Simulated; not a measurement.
## Run report: C₃H₄NO (charge −1), molecular dynamics (part 2 of 2)

Continued. System: C₃H₄NO, charge −1, SMILES [OH-].C=CC#N. Method: RKS CAM-B3LYP-D4/cc-pVDZ.

Geometry of the input (Å):
```
O  0.5875  1.1921  -2.4359
H  -0.0988  0.8468  -3.0142
C  0.4967  0.3234  0.1256
C  -0.4481  -0.5031  0.5933
C  -0.5059  -0.9713  1.9348
N  -0.5656  -1.3603  3.0228
H  1.2643  0.6503  0.8293
H  0.5101  0.6856  -0.9949
H  -1.2403  -0.8634  -0.0607
```

Output, continued
```
md step    75: t =    37.50 fs  T =   655.3 K  F+E_penalty+E_count = -6707.88301017 eV  E_kin = 0.592902 eV  conserved = -6707.29010822 eV  (35 SCF iters, 3 dispersion substeps)
md step    76: t =    38.00 fs  T =   683.5 K  F+E_penalty+E_count = -6707.90827736 eV  E_kin = 0.618468 eV  conserved = -6707.28980921 eV  (35 SCF iters, 3 dispersion substeps)
md step    77: t =    38.50 fs  T =   719.0 K  F+E_penalty+E_count = -6707.94017261 eV  E_kin = 0.650534 eV  conserved = -6707.28963853 eV  (36 SCF iters, 3 dispersion substeps)
md step    78: t =    39.00 fs  T =   763.8 K  F+E_penalty+E_count = -6707.98088820 eV  E_kin = 0.691119 eV  conserved = -6707.28976874 eV  (35 SCF iters, 3 dispersion substeps)
md step    79: t =    39.50 fs  T =   815.6 K  F+E_penalty+E_count = -6708.02815996 eV  E_kin = 0.737946 eV  conserved = -6707.29021437 eV  (35 SCF iters, 3 dispersion substeps)
these checks for a lower state are left out or cut short: starts, cluster_reference, orbital_swaps, neighbouring_geometries, increment
958 factors; integrals over basis functions are off by at most 9.7e-4 eV
298 factors; integrals over basis functions are off by at most 1.7e-6 eV
mean field -6707.94622786 eV, -246.5124770645 hartree, gradient 2.6e-5 eV, S^2 0.000000; 0 other end points of the search recorded, 0 dependent functions left out
the calculation of the forces begins
reference -6707.94633344 eV, -246.5124809445 hartree; 19, 19 occupied and 71, 71 virtual orbitals, 958 factors
958 factors; integrals over basis functions are off by at most 9.7e-4 eV
298 factors; integrals over basis functions are off by at most 1.7e-6 eV
mean field evaluation 672: about -6707.9462 eV, gradient 1.2e-4 eV
mean field -6707.94622786 eV, -246.5124770645 hartree, gradient 2.6e-5 eV, S^2 0.000000; 1 other end points of the search recorded, 0 dependent functions left out
the calculation of the forces begins
reference -6707.94633344 eV, -246.5124809445 hartree; 19, 19 occupied and 71, 71 virtual orbitals, 958 factors
md step    80: t =    40.00 fs  T =   866.8 K  F+E_penalty+E_count = -6708.07506914 eV  E_kin = 0.784259 eV  conserved = -6707.29081021 eV  (31 SCF iters, 3 dispersion substeps)
```

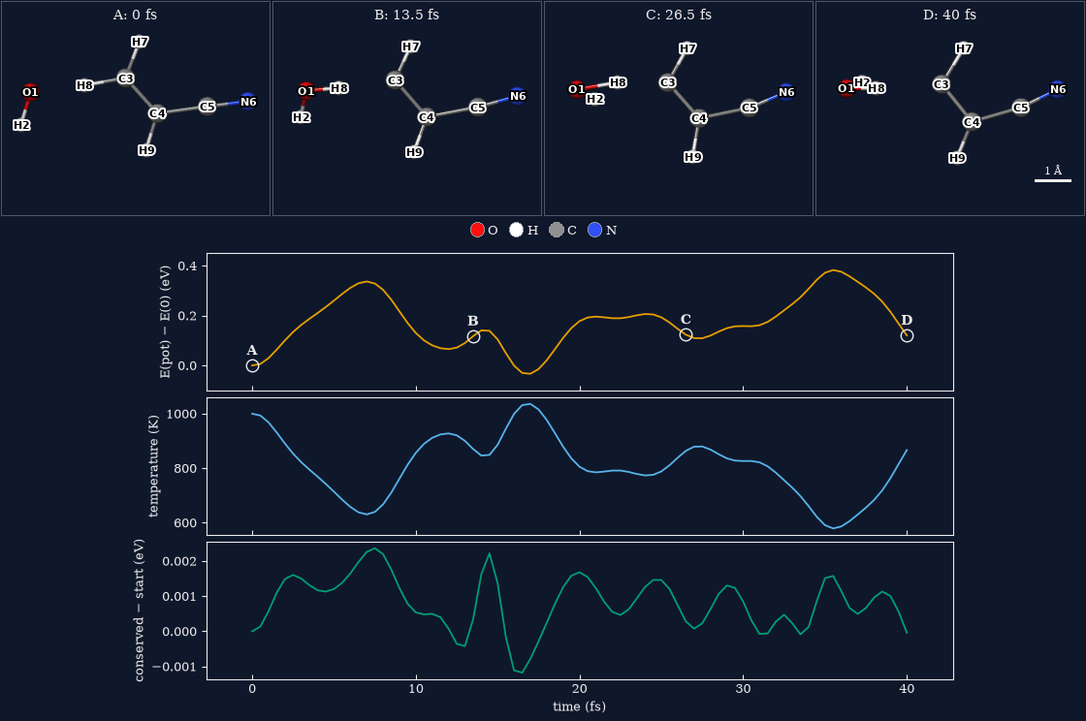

*Frames of the molecular dynamics (ball-and-stick, seen on its broad side) above the curves, on which the letters mark them.*

The trajectory kept here has 81 frames over 40 fs. The temperature starts at 1000 K, ranges from 579 to 1036 K and averages 764 K over the second half. The potential energy ends 0.121 eV above its first value. The conserved quantity stays within 0.0035 eV. After an unweighted best fit of the last frame on the first, the root-mean-square displacement is 0.61 Å, and H2 has moved furthest (1.26 Å).

```
Total energy: -6708.07517472 eV, -246.5172157742 hartree
Atom 0 at     0.713940     1.165398    -2.373562 Å, force     0.652905    -0.444099    -0.706986 eV/Å
Atom 1 at     1.259457     0.338713    -2.262501 Å, force    -0.951279     1.241206     0.130336 eV/Å
Atom 2 at     0.274098     0.294468     0.158576 Å, force     1.327923     0.854067     0.832057 eV/Å
Atom 3 at    -0.795383    -0.421496     0.593811 Å, force     1.401471    -0.879078    -0.199982 eV/Å
Atom 4 at    -0.539609    -1.043943     1.872149 Å, force    -1.711875     0.848720    -2.151688 eV/Å
Atom 5 at    -0.248228    -1.297599     2.951857 Å, force     0.569876    -1.061342     2.313026 eV/Å
Atom 6 at     1.149895     0.279952     0.976061 Å, force    -1.605291     0.181921    -1.171037 eV/Å
Atom 7 at     0.338242     1.235043    -1.444351 Å, force     0.540888    -0.885771    -0.003909 eV/Å
Atom 8 at    -1.537856    -0.744714    -0.166747 Å, force    -0.224618     0.144375     0.958184 eV/Å
Dipole moment:    -0.142783    -0.313815    -0.049693 e Å
```

Trajectory as extended XYZ (Å, eV, eV/Å), 11 of the 81 frames kept, from step=0 to step=80
```
9
Properties=species:S:1:pos:R:3:forces:R:3 step=0 time_fs=0.0 energy=-6708.19559 temperature=1000.0
O     0.5875    1.1921   -2.4359    0.4894   0.1661   0.6713
H    -0.0988    0.8468   -3.0142   -0.4686  -0.2919  -0.2150
C     0.4967    0.3234    0.1256   -0.0411  -0.0172  -0.0437
C    -0.4481   -0.5031    0.5933    0.0516   0.0586  -0.0688
C    -0.5059   -0.9713    1.9348   -0.0277   0.0465  -0.2083
N    -0.5656   -1.3603    3.0228   -0.0229  -0.2263   0.6607
H     1.2643    0.6503    0.8293    0.2132   0.0682   0.2656
H     0.5101    0.6856   -0.9949   -0.0049   0.2653  -0.8530
H    -1.2403   -0.8634   -0.0607   -0.1889  -0.0694  -0.2087
9
Properties=species:S:1:pos:R:3:forces:R:3 step=8 time_fs=4.0 energy=-6707.98546 temperature=769.1
O     0.6001    1.1850   -2.3956   -0.9644  -0.7511  -0.4768
H    -0.0008    0.7196   -3.0513    0.7444   0.5331   0.9283
C     0.4751    0.3457    0.1467   -0.6398  -0.4476  -2.1577
C    -0.4749   -0.5236    0.5379    0.3298   0.4996   1.8277
C    -0.5143   -0.9592    1.9172   -0.0150  -1.5883   2.2182
N    -0.5293   -1.3550    3.0366   -0.0036   1.0646  -2.5270
H     1.4017    0.5625    0.6888   -0.3278  -0.0035   0.6255
H     0.3658    0.7120   -1.0423    0.7212   0.4742  -0.2270
H    -1.3594   -0.8006   -0.0484    0.1551   0.2189  -0.2113
9
Properties=species:S:1:pos:R:3:forces:R:3 step=16 time_fs=8.0 energy=-6707.89247 temperature=667.4
O     0.6063    1.1732   -2.3565    0.2908   0.6914   1.3585
H     0.1659    0.6331   -2.9979   -0.6547  -0.8442  -0.6764
C     0.4470    0.3623    0.1423    0.5583  -0.4005  -1.7042
C    -0.4982   -0.5379    0.5046   -0.0156   0.7371   2.3418
C    -0.5228   -0.9648    1.9218    0.0766  -0.9513  -0.8260
N    -0.4931   -1.3400    3.0277   -0.0987   0.3922  -0.4533
H     1.4805    0.4784    0.6421   -1.7931  -0.1764   0.1458
H     0.3247    0.8064   -1.1387    0.8856   0.3067  -0.5257
H    -1.4513   -0.7095   -0.0626    0.7507   0.2451   0.3395
9
Properties=species:S:1:pos:R:3:forces:R:3 step=24 time_fs=12.0 energy=-6708.13015 temperature=927.8
O     0.6125    1.1647   -2.3105   -0.0646   0.1112  -2.5627
H     0.2845    0.4844   -2.9648    0.3208   0.7562   1.5010
C     0.4217    0.3730    0.1159   -1.5017  -0.9740  -1.2432
C    -0.5198   -0.5421    0.5008    0.8779   1.3548   2.1073
C    -0.5305   -0.9823    1.9162    0.0542  -0.0817  -3.0767
N    -0.4578   -1.3207    3.0142   -0.0243  -0.3699   1.6831
H     1.3490    0.3729    0.6444    0.9383   0.0851   1.4581
H     0.4054    0.9391   -1.3135   -0.0601  -0.6155   0.1755
H    -1.4585   -0.5882   -0.0396   -0.5405  -0.2661  -0.0425
9
Properties=species:S:1:pos:R:3:forces:R:3 step=32 time_fs=16.0 energy=-6708.19622 temperature=999.5
O     0.6207    1.1618   -2.2908    0.8966   2.5606  -3.0508
H     0.4213    0.3850   -2.7765   -0.3794  -1.4161  -0.4586
C     0.3852    0.3719    0.0775    1.2416  -1.1363   1.9393
C    -0.5343   -0.5301    0.5216   -1.1237   1.1422  -0.0006
C    -0.5369   -1.0027    1.8795    0.5093  -0.6359   1.2315
N    -0.4233   -1.3040    3.0133   -0.3573   0.2522  -1.4719
H     1.2732    0.2807    0.8106   -0.5932   0.4436  -0.5625
H     0.4729    0.9739   -1.3534   -0.3445  -0.6271   2.0441
H    -1.5128   -0.5045   -0.0080    0.1506  -0.5834   0.3295
9
Properties=species:S:1:pos:R:3:forces:R:3 step=40 time_fs=20.0 energy=-6708.01804 temperature=805.6
O     0.6352    1.1746   -2.3014   -0.2522  -2.0493  -0.3709
H     0.5334    0.1982   -2.5788    0.2349   1.9899   0.3756
C     0.3606    0.3563    0.0613    1.5610  -1.1223   3.1611
C    -0.5615   -0.5034    0.5436   -1.9995   0.7148  -1.1157
C    -0.5369   -1.0301    1.8550    0.7799  -0.2411   2.6734
N    -0.3924   -1.2854    2.9992   -0.4756  -0.0183  -1.8837
H     1.1491    0.2557    0.9140   -0.0608   0.7612  -1.4431
H     0.4885    0.9222   -1.1366    0.0839   0.5367  -1.3154
H    -1.5581   -0.5057    0.0610    0.1285  -0.5716  -0.0813
9
Properties=species:S:1:pos:R:3:forces:R:3 step=48 time_fs=24.0 energy=-6707.98946 temperature=773.6
O     0.6487    1.1745   -2.3151    0.0173   0.1825   0.7334
H     0.6658    0.2147   -2.3615    0.0772  -0.5084  -0.6787
C     0.3520    0.3276    0.0793   -0.9862   0.0102  -0.2757
C    -0.6121   -0.4685    0.5540   -1.1070  -0.4509  -0.0663
C    -0.5282   -1.0591    1.8574   -0.0018   1.3825  -1.8817
N    -0.3659   -1.2680    2.9696    0.2193  -1.1733   2.5959
H     1.0513    0.3350    0.8580    2.3383   0.2953   1.2421
H     0.5106    0.9404   -1.0886   -0.2150   0.5171  -0.9703
H    -1.5943   -0.5913    0.1131   -0.3421  -0.2551  -0.6985
9
Properties=species:S:1:pos:R:3:forces:R:3 step=56 time_fs=28.0 energy=-6708.07595 temperature=868.5
O     0.6616    1.1730   -2.3227    0.1428  -0.9820   1.2092
H     0.8200    0.2051   -2.2300    0.0536   0.5069  -1.0432
C     0.3392    0.2995    0.1024    1.1199   1.3868   0.6865
C    -0.6779   -0.4393    0.5625   -0.4762  -1.4070   0.2576
C    -0.5192   -1.0724    1.8428   -0.5483   1.3885  -0.7809
N    -0.3377   -1.2622    2.9628    0.2798  -1.1164   1.7633
H     1.1941    0.4524    0.8834   -1.1520  -0.6668  -0.9279
H     0.5032    1.0388   -1.1955   -0.2614   0.4590  -0.9538
H    -1.6527   -0.7090    0.0762    0.8418   0.4311  -0.2108
9
Properties=species:S:1:pos:R:3:forces:R:3 step=64 time_fs=32.0 energy=-6707.99929 temperature=783.4
O     0.6767    1.1655   -2.3226    1.0840  -0.6194  -3.1806
H     0.9758    0.2302   -2.2446   -0.2155   0.7612  -0.3659
C     0.3355    0.2869    0.1312   -0.6124   0.9839  -0.3742
C    -0.7471   -0.4260    0.5737    2.2423  -0.6337   0.0850
C    -0.5165   -1.0689    1.8219   -0.5010   0.3921   3.5361
N    -0.3070   -1.2682    2.9726   -0.2246  -0.4304  -2.0915
H     1.2203    0.4806    0.8208   -1.0458  -0.8175   0.0822
H     0.4518    1.2010   -1.4031   -0.7644  -0.0088   2.5727
H    -1.6138   -0.7721   -0.0025    0.0374   0.3726  -0.2638
9
Properties=species:S:1:pos:R:3:forces:R:3 step=72 time_fs=36.0 energy=-6707.82008 temperature=586.2
O     0.6976    1.1567   -2.3429   -0.9959   2.5233  -0.5989
H     1.1256    0.3141   -2.3046    0.1269  -0.7919   0.8511
C     0.3205    0.2865    0.1533   -3.3212   0.5697  -1.8296
C    -0.7897   -0.4214    0.5857    3.0888  -0.2745  -0.3669
C    -0.5210   -1.0592    1.8387   -1.0752   0.3703   1.4581
N    -0.2780   -1.2797    2.9647    0.0298  -0.5341  -0.6161
H     1.1418    0.3987    0.8000    1.2391  -0.2070   1.8867
H     0.3310    1.3387   -1.3881    1.1464  -1.9148  -1.1392
H    -1.5591   -0.7781   -0.1119   -0.2388   0.2591   0.3548
9
Properties=species:S:1:pos:R:3:forces:R:3 step=80 time_fs=40.0 energy=-6708.07507 temperature=866.8
O     0.7139    1.1654   -2.3736    0.6529  -0.4441  -0.7070
H     1.2595    0.3387   -2.2625   -0.9513   1.2412   0.1303
C     0.2741    0.2945    0.1586    1.3279   0.8541   0.8321
C    -0.7954   -0.4215    0.5938    1.4015  -0.8791  -0.2000
C    -0.5396   -1.0439    1.8721   -1.7119   0.8487  -2.1517
N    -0.2482   -1.2976    2.9519    0.5699  -1.0613   2.3130
H     1.1499    0.2800    0.9761   -1.6053   0.1819  -1.1710
H     0.3382    1.2350   -1.4444    0.5409  -0.8858  -0.0039
H    -1.5379   -0.7447   -0.1667   -0.2246   0.1444   0.9582
```

Key numbers

| quantity | value |
| --- | --- |
| outcome | finished |
| mean temperature over the second half | 764 K |
| trajectory | 80 steps, 40 fs |
| ensemble | nve |
| temperature in the input | 1000 K |
| time step | 0.5 fs |
| potential energy (last step) | −6708.0752 eV |
| mean-field energy (last step) | −6707.9463 eV |
| dispersion energy (last step) | −0.1288 eV |
| SCF solution under orbital rotations (last step) | stable |
| largest force (length of the vector) (last step) | 2.878 eV/Å |
| wall time | 85 s (CPU time 5.3 min) |
| peak memory | 0.48 GiB |

Notes

So short a trajectory is not equilibrated.

Hardware used: 4 threads of Arm Neoverse V1. The host was shared with other jobs. The program was a development build.
